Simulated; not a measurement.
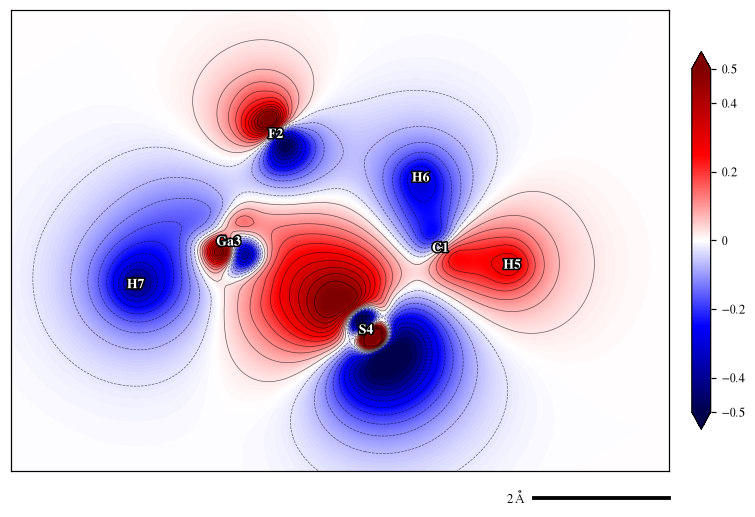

Figure. CH₃FGaS (SMILES C=[S+][GaH][F]) (charge +1). The HOMO on the molecular plane (values in Å⁻³ᐟ²; the overall sign is arbitrary).

Geometry: B3LYP/6-31G*.

All numbers below come from an electronic-structure code, isolated molecule in a Gaussian basis; Kohn-Sham density functional theory, functional PBE0.

```xyz
7

C    -0.0390    0.2924   -0.8609
F     2.6690    0.0395    0.3499
Ga    1.6545   -0.5170    1.6446
S    -0.5136   -0.2851    0.5952
H    -0.8006    0.5152   -1.6086
H     1.0098    0.4603   -1.1049
H     1.8374   -1.0392    3.0831
```

### What is the character of this orbital?

By Hirshfeld shares it lies mainly on S4 (about 55 %), Ga3 (about 15 %), H7 (about 10 %) and C1 (about 5 %); it is symmetric in the molecular plane (an in-plane orbital: σ, lone-pair or in-plane π type). Its energy is −14.28 eV.

Run time: the run behind this (7 atoms in its input) took 3.9 s of wall time on 2 threads of Intel Xeon 6975P-C (Granite Rapids). The host was shared with other jobs. The program was a development build.
